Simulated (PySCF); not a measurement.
Consider C$_{2}$H$_{10}$B$_{2}$.

```xyz
14

B     0.0422   -0.0432    0.0330
C    -0.2387   -0.5024    1.5206
H    -0.2648   -1.6035    1.5786
H    -1.1781   -0.1153    1.9416
H     0.5893   -0.1829    2.1756
C     1.3577   -0.4777   -0.7316
H     1.4310   -1.5774   -0.7665
H     2.2454   -0.1317   -0.1764
H     1.4282   -0.0968   -1.7609
B    -1.1537    0.9958   -0.8019
H    -2.1525    1.3272   -0.2129
H    -0.9403    1.3471   -1.9355
H    -1.0579   -0.2992   -0.7471
H    -0.1272    1.3162   -0.0735
```

Geometry: PBE0-D3(BJ)/def2-SVP.

Computed with PBE0/pcSseg-1, SCF density, gas phase, non-relativistic (PySCF).

### Predict the electron density and electron localisation function between the atoms.

C–B (1.58 Å): the density is about 1.4 e/Å³ at the midpoint; the ELF peaks at about 1 between the atoms (localised, covalent bonding).
B–B (1.79 Å): the density is about 0.73 e/Å³ at the midpoint; the ELF peaks at about 0.70 between the atoms.
C–H (1.10 Å): ρ at the midpoint is about 1.9 e/Å³; the ELF climbs to about 1 towards the hydrogen, as it does in any bond to H (an ordinary covalent bond to hydrogen).
B–H (1.21 Å): the density is about 1.2 e/Å³ at the midpoint; the ELF climbs to about 1 towards the hydrogen (a covalent bond by its length).

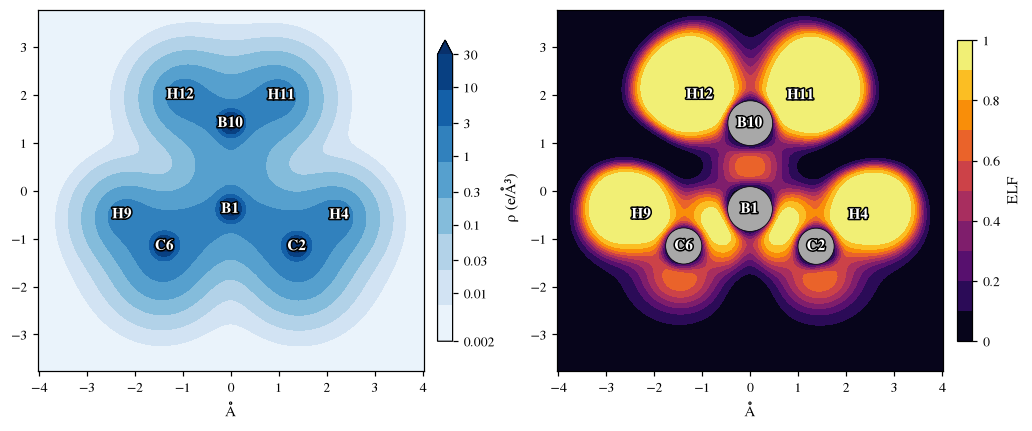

Computed electron density and electron localisation function on the plane of atoms B1, C6 and H9, in this order. Grey discs cover the atomic cores in the ELF map. 

Cost: the PBE0/pcSseg-1 NMR shielding run behind this (14 atoms in its input) took 20 s of wall time on one thread of Intel Xeon at 2.7 GHz, with a peak memory of 0.59 GiB. The host was shared with other jobs.
